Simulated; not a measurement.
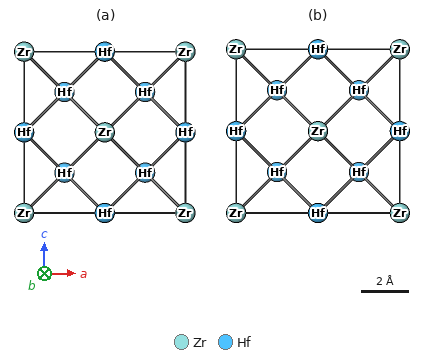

The structure of crystalline Hf3Zr (built on the BiF3 (D0_3)_225 type) (coarse preliminary run) before (left) and after (right) a relaxation, at one scale.

A ball-and-stick model of the conventional cell (4 times the calculation's cell), seen along the b axis. Lengths and directions refer to the drawn axes.

Case: BiF3 (D0_3) type (Fm-3m, No. 225).

Computed with DFT PBE, scalar-relativistic, plane waves, PAW. Settings: plane-wave cutoff 420 eV; k-point mesh 4 × 4 × 4; occupations gaussian; smearing width 0.1 eV; no spin polarisation; cell and atoms relaxed; force threshold 0.04 eV/Å; at most 70 steps.

**Summarise the run.**

No atom moves by more than 0.005 Å relative to the cell. The volume changes by +4.5 %, with a = b = c 6.996 → 7.100 Å (+1.5 %). Some distances before and after: Hf–Hf 3.498 → 3.550 Å, Hf–Zr 3.498 → 3.550 Å, Hf–Hf 3.029 → 3.074 Å, Hf–Zr 3.029 → 3.074 Å. The space group stays Fm-3m (No. 225). After 2 accepted moves (4 points after the start) the energy has fallen by 14.2 meV per atom. All forces vanish by symmetry, so only the cell relaxes. Pressure: 4.90 GPa at the start and −0.03 GPa at the end. The line search rejected the trial step at point 1 of the run. The SCF was repeated once at an unchanged geometry on a basis and grid sized afresh for the cell, which shifted the energy by 0.2 meV per atom at most. The run took 17 s on 1 thread of Arm Neoverse V1, on a shared host, peak memory 0.38 GiB.
